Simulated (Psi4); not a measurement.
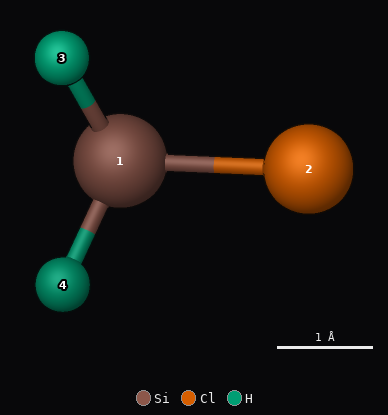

The structure (ball-and-stick view, seen at an oblique angle; atoms are numbered from 1 in the order of the input).

**Run report: SiH$_{2}$Cl, property calculation**

- system: SiH$_{2}$Cl, multiplicity 2, SMILES [SiH2]Cl
- method: PBE/def2-TZVP, UKS (Psi4 1.11)

The geometry comes from this level: GFN2-xTB.

The input (calc.py):
```python
import psi4

psi4.set_memory('1600 MB')
psi4.set_num_threads(1)
psi4.core.set_output_file('run.log', False)

m = psi4.geometry("""
0 2
Si    -0.283580     0.237700     0.131590
Cl     1.597690    -0.059610     0.811090
H     -1.065000    -0.978280     0.263310
H     -0.249110     0.800200    -1.205980
symmetry c1
""")

psi4.set_options({
    'basis': 'def2-TZVP',
    'reference': 'uks',
    'puream': True,
    'scf_type': 'pk',
    'dft_radial_points': 99,
    'dft_spherical_points': 590,
    'd_convergence': 0.0001,
    'e_convergence': 0.0001,
    'maxiter': 150,
})

result, w = psi4.energy("PBE", return_wfn=True)
psi4.oeprop(w, "DIPOLE", "QUADRUPOLE", "MULLIKEN_CHARGES", "LOWDIN_CHARGES", title="PBE")
print(f'total energy {result:.8f} hartree = {result * 27.211386:.5f} eV')
```

Run on 1 thread of AMD EPYC (Zen 3), 64 GiB of memory available, shared host.

Run as:
```bash
python calc.py
```

Log:
```
=> Loading Basis Set <=

    Name: DEF2-TZVP
    Role: ORBITAL
    Keyword: BASIS

         ---------------------------------------------------------
                                   SCF
                              UKS Reference
                        1 Threads,   1525 MiB Core
         ---------------------------------------------------------

  ==> Geometry <==

    Molecular point group: c1
    Full point group: C1

    Geometry (in Angstrom), charge = 0, multiplicity = 2:

       Center              X                  Y                   Z               Mass
    ------------   -----------------  -----------------  -----------------  -----------------
         SI          -1.001102643475     0.170180724397    -0.347068250065    27.976926534650
         CL           0.880167356525    -0.127129275603     0.332431749935    34.968852682000
         H           -1.782522643475    -1.045799275603    -0.215348250065     1.007825032230
         H           -0.966632643475     0.732680724397    -1.684638250065     1.007825032230

  Running in c1 symmetry.

  Rotational constants: A =      4.60223  B =      0.24285  C =      0.23483 [cm^-1]
  Rotational constants: A = 137971.49423  B =   7280.47157  C =   7039.97019 [MHz]
  Nuclear repulsion =   78.978688451799243

  Charge       = 0
  Multiplicity = 2
  Electrons    = 33
  Nalpha       = 17
  Nbeta        = 16

  ==> Algorithm <==

  SCF Algorithm Type is PK.
  DIIS enabled.
  MOM disabled.
  Fractional occupation disabled.
  Guess Type is SAD.
  Energy threshold   = 1.00e-04
  Density threshold  = 1.00e-04
  Integral threshold = 1.00e-12

  ==> Primary Basis <==

  Basis Set: DEF2-TZVP
    Blend: DEF2-TZVP
    Number of shells: 34
    Number of basis functions: 86
    Number of Cartesian functions: 96
    Spherical Harmonics?: true
    Max angular momentum: 3

  ==> DFT Potential <==

   => LibXC <=

    Version 7.1.2

   => Composite Functional: PBE <=

    PBE GGA Exchange-Correlation Functional

    Deriv               =              1
    GGA                 =           TRUE
    Meta                =          FALSE

    Exchange Hybrid     =          FALSE
    MP2 Hybrid          =          FALSE

   => Exchange Functionals <=

    1.0000     XC_GGA_X_PBE

   => Correlation Functionals <=

    1.0000     XC_GGA_C_PBE

   => LibXC Density Thresholds  <==

    XC_GGA_C_PBE:  1.00E-12
    XC_GGA_X_PBE:  1.00E-15

   => Molecular Quadrature <=

    Radial Scheme          =       TREUTLER
    Pruning Scheme         =           NONE
    Nuclear Scheme         =       TREUTLER

    Blocking Scheme        =         OCTREE
    BS radius alpha        =              1
    Pruning alpha          =              1
    Radial Points          =             99
    Spherical Points       =            590
    Total Points           =         222445
    Total Blocks           =           1673
    Max Points             =            256
    Max Functions          =             86
    Weights Tolerance      =       1.00E-15

  ==> Integral Setup <==

  Using in-core PK algorithm.
   Calculation information:
      Number of atoms:                   4
      Number of AO shells:              34
      Number of primitives:             66
      Number of atomic orbitals:        96
      Number of basis functions:        86

      Integral cutoff                 1.00e-12
      Number of threads:                 1

  Performing in-core PK
  Using 13998822 doubles for integral storage.
  We computed 165411 shell quartets total.
  Whereas there are 177310 unique shell quartets.

  ==> DiskJK: Disk-Based J/K Matrices <==

    J tasked:                  Yes
    K tasked:                   No
    wK tasked:                  No
    Memory [MiB]:              685
    Schwarz Cutoff:          1E-12

  Cached 100.0% of DFT collocation blocks in 0.448 [GiB].

  Minimum eigenvalue in the overlap matrix is 5.4582442629E-03.
  Reciprocal condition number of the overlap matrix is 1.2137024107E-03.
    Using symmetric orthogonalization.

  ==> Pre-Iterations <==

  SCF Guess: Superposition of Atomic Densities via on-the-fly atomic UHF (no occupation information).

   -------------------------
    Irrep   Nso     Nmo
   -------------------------
     A         86      86
   -------------------------
    Total      86      86
   -------------------------

  ==> Iterations <==

                        Total Energy        Delta E     RMS |[F,P]|

   @UKS iter SAD:  -750.37250341387755   -7.50373e+02   0.00000e+00
   @UKS iter   1:  -750.48154568967971   -1.09042e-01   5.41269e-03 ADIIS/DIIS
   @UKS iter   2:  -750.48638484299249   -4.83915e-03   4.77805e-03 ADIIS/DIIS
   @UKS iter   3:  -750.55729623023637   -7.09114e-02   1.13659e-03 ADIIS/DIIS
   @UKS iter   4:  -750.56236782393717   -5.07159e-03   2.56017e-04 ADIIS/DIIS
   @UKS iter   5:  -750.56260061730325   -2.32793e-04   9.25665e-05 DIIS
   @UKS iter   6:  -750.56263748953052   -3.68722e-05   9.48332e-06 DIIS
  Energy and wave function converged.

  ==> Post-Iterations <==

   Electrons on quadrature grid:
      Nalpha   =   16.9999999753 ; deviation = -2.470e-08
      Nbeta    =   15.9999999712 ; deviation = -2.878e-08
      Ntotal   =   32.9999999465 ; deviation = -5.348e-08

   @Spin Contamination Metric:   2.105018429E-03
   @S^2 Expected:                7.500000000E-01
   @S^2 Observed:                7.521050184E-01
   @S   Expected:                5.000000000E-01
   @S   Observed:                5.000000000E-01

    Orbital Energies [Eh]
    ---------------------

    Alpha Occupied:

       1A   -100.665552     2A    -65.438214     3A     -9.181099
       4A     -7.001356     5A     -6.996314     6A     -6.995133
       7A     -5.084420     8A     -3.497447     9A     -3.495061
      10A     -3.491497    11A     -0.768439    12A     -0.494233
      13A     -0.364664    14A     -0.355842    15A     -0.319808
      16A     -0.290103    17A     -0.187499

    Alpha Virtual:

      18A     -0.035364    19A      0.006562    20A      0.020548
      21A      0.107319    22A      0.120168    23A      0.124757
      24A      0.137431    25A      0.150167    26A      0.166956
      27A      0.187795    28A      0.243736    29A      0.280973
      30A      0.318662    31A      0.345743    32A      0.349295
      33A      0.365793    34A      0.390311    35A      0.500519
      36A      0.502242    37A      0.516333    38A      0.532850
      39A      0.553234    40A      0.838985    41A      0.875240
      42A      0.876194    43A      0.887001    44A      0.897304
      45A      0.906095    46A      0.952494    47A      0.975540
      48A      1.010229    49A      1.061788    50A      1.081195
      51A      1.173427    52A      1.183132    53A      1.202926
      54A      1.274329    55A      1.433644    56A      1.645982
      57A      1.658269    58A      1.719488    59A      1.727646
      60A      1.737968    61A      1.770886    62A      1.876674
      63A      1.918410    64A      1.927048    65A      1.988457
      66A      2.012818    67A      2.070833    68A      2.090289
      69A      2.130284    70A      2.147352    71A      2.213464
      72A      2.235420    73A      2.241045    74A      2.387593
      75A      2.450219    76A      2.503380    77A      2.757112
      78A      2.811380    79A      5.871110    80A      6.013438
      81A      6.089703    82A     10.149872    83A     10.516832
      84A     10.535382    85A     11.027137    86A     24.574665

    Beta Occupied:

       1A   -100.664889     2A    -65.435408     3A     -9.180491
       4A     -7.000716     5A     -6.994795     6A     -6.994734
       7A     -5.081022     8A     -3.493207     9A     -3.489157
      10A     -3.489024    11A     -0.765030    12A     -0.479570
      13A     -0.359099    14A     -0.350197    15A     -0.310583
      16A     -0.287344

    Beta Virtual:

      17A     -0.124990    18A     -0.020802    19A      0.019100
      20A      0.042852    21A      0.124097    22A      0.127838
      23A      0.140447    24A      0.154769    25A      0.164445
      26A      0.196202    27A      0.203825    28A      0.254678
      29A      0.295823    30A      0.327799    31A      0.353951
      32A      0.355366    33A      0.376417    34A      0.407124
      35A      0.507466    36A      0.511420    37A      0.536109
      38A      0.547328    39A      0.563783    40A      0.869692
      41A      0.893933    42A      0.894147    43A      0.899002
      44A      0.920987    45A      0.941113    46A      0.971175
      47A      1.007245    48A      1.029178    49A      1.084840
      50A      1.127555    51A      1.193087    52A      1.197602
      53A      1.236755    54A      1.292956    55A      1.446913
      56A      1.650794    57A      1.662245    58A      1.723382
      59A      1.731093    60A      1.750480    61A      1.777953
      62A      1.886135    63A      1.926169    64A      1.936160
      65A      1.993700    66A      2.020154    67A      2.076419
      68A      2.096077    69A      2.136278    70A      2.148771
      71A      2.218454    72A      2.244930    73A      2.250312
      74A      2.398816    75A      2.455085    76A      2.509915
      77A      2.764565    78A      2.815592    79A      5.897945
      80A      6.020781    81A      6.097682    82A     10.157697
      83A     10.520051    84A     10.536127    85A     11.030853
      86A     24.575933

    Final Occupation by Irrep:
              A
    DOCC [    16 ]
    SOCC [     1 ]
    NA   [    17 ]
    NB   [    16 ]

  @UKS Final Energy:  -750.56263748953052

   => Energetics <=

    Nuclear Repulsion Energy =             78.9786884517992434
    One-Electron Energy =               -1194.9904466075961409
    Two-Electron Energy =                 415.0251230248476304
    DFT Exchange-Correlation Energy =     -49.5760023585811496
    Empirical Dispersion Energy =           0.0000000000000000
    VV10 Nonlocal Energy =                  0.0000000000000000
    Total Energy =                       -750.5626374895305162

  UHF NO Occupations:
  HONO-2 :   15  A 1.9998106
  HONO-1 :   16  A 1.9993539
  HONO-0 :   17  A 1.0000000
  LUNO+0 :   18  A 0.0006461
  LUNO+1 :   19  A 0.0001894
  LUNO+2 :   20  A 0.0001528
  LUNO+3 :   21  A 0.0000502

Computation Completed

Properties will be evaluated at   0.000000,   0.000000,   0.000000 [a0]

Properties computed using the SCF density matrix

 Multipole Moments:

 ------------------------------------------------------------------------------------
     Multipole            Electronic (a.u.)      Nuclear  (a.u.)        Total (a.u.)
 ------------------------------------------------------------------------------------

 L = 1.  Multiply by 2.5417464519 to convert [e a0] to [Debye]
 Dipole X            :          3.1072594           -3.4048088           -0.2975494
 Dipole Y            :          0.1692520           -0.1734506           -0.0041986
 Dipole Z            :          1.9246377           -2.0930649           -0.1684272
 Magnitude           :                                                    0.3419371

 ------------------------------------------------------------------------------------

	total time  =         11 seconds =       0.18 minutes

Properties will be evaluated at   0.000000,   0.000000,   0.000000 [a0]

Properties computed using the PBE density matrix

 Multipole Moments:

 ------------------------------------------------------------------------------------
     Multipole            Electronic (a.u.)      Nuclear  (a.u.)        Total (a.u.)
 ------------------------------------------------------------------------------------

 L = 1.  Multiply by 2.5417464519 to convert [e a0] to [Debye]
 Dipole X            :          3.1072594           -3.4048088           -0.2975494
 Dipole Y            :          0.1692520           -0.1734506           -0.0041986
 Dipole Z            :          1.9246377           -2.0930649           -0.1684272
 Magnitude           :                                                    0.3419371

 L = 2.  Multiply by 1.3450342976 to convert [e a0^2] to [Debye ang]
 Quadrupole XX       :       -131.2778208          111.8188406          -19.4589802
 Quadrupole XY       :         11.2869923          -11.1825934            0.1043989
 Quadrupole XZ       :        -41.8822461           42.3197159            0.4374698
 Quadrupole YY       :        -28.5043504            8.2517644          -20.2525861
 Quadrupole YZ       :          8.9077357           -9.1220788           -0.2143430
 Quadrupole ZZ       :        -43.0783512           23.0314214          -20.0469298
 Traceless XX        :        -63.6576466           64.1181651            0.4605185
 Traceless YY        :         39.1158237          -39.4489111           -0.3330874
 Traceless ZZ        :         24.5418229          -24.6692541           -0.1274311

 ------------------------------------------------------------------------------------
  Mulliken Charges: (a.u.)
   Center  Symbol    Alpha    Beta     Spin     Total
       1    SI     7.34890  6.47576  0.87314  0.17534
       2    CL     8.63051  8.55478  0.07573 -0.18529
       3     H     0.51031  0.48469  0.02563  0.00500
       4     H     0.51027  0.48477  0.02550  0.00495

   Total alpha = 17.00000, Total beta = 16.00000, Total charge =  0.00000

  Lowdin Charges: (a.u.)
   Center  Symbol    Alpha    Beta     Spin     Total
       1    SI     7.51024  6.64516  0.86508 -0.15540
       2    CL     8.42492  8.32705  0.09787  0.24803
       3     H     0.53244  0.51388  0.01856 -0.04632
       4     H     0.53240  0.51391  0.01849 -0.04631

  Total alpha = 17.00000, Total beta = 16.00000, Total charge =  0.00000
```

Standard output:
```
total energy -750.56263749 hartree = -20423.84965 eV
```

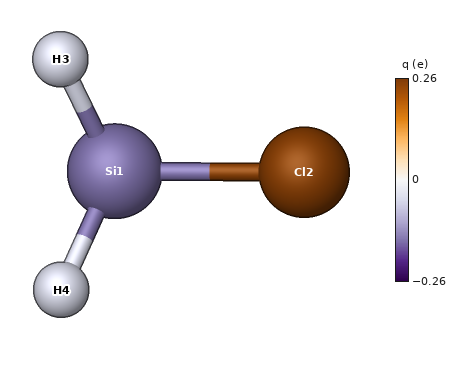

Löwdin charges, as the colour of each atom (ball-and-stick view, seen on its broad side; atoms are numbered from 1 in the order of the input). By element: Si −0.16, Cl +0.25 and H −0.05 e.

Key numbers:

| quantity | value |
| --- | --- |
| outcome | converged |
| total energy | −750.562637 hartree |
| basis functions | 86 |
| ⟨S²⟩ | 0.752 |
| dipole moment | 0.87 D |
| wall time | 13 s |
| peak memory | 0.79 GiB |
